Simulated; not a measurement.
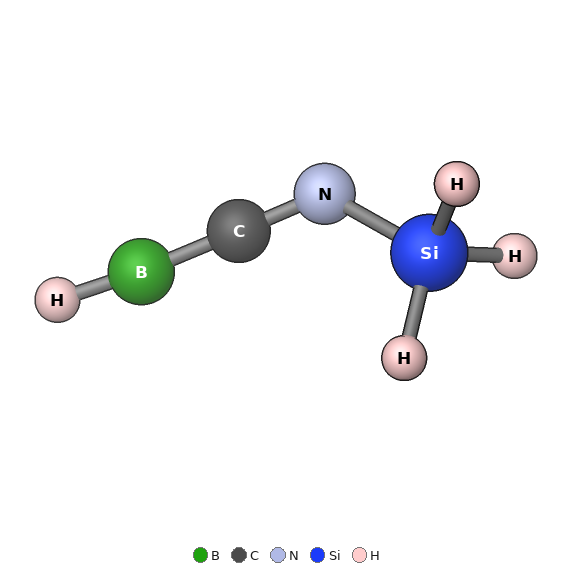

Computed geometry: PBE0-D4/def2-TZVP optimisation. No frequency run is at hand to confirm it as a minimum. Properties computed with RKS PBE0-D4/def2-TZVP.

Question: Estimate the dipole moment.

Answer: 0.98 D.

Question: Give the dispersion correction at this level.

Answer: −12.4 kJ/mol.

Time and hardware: the PBE0-D4/def2-TZVP run behind this (8 atoms in its input) took 32 s (wall time) on 2 threads of Arm Neoverse V1. The host was shared, so the time is rough. The program was a development build.
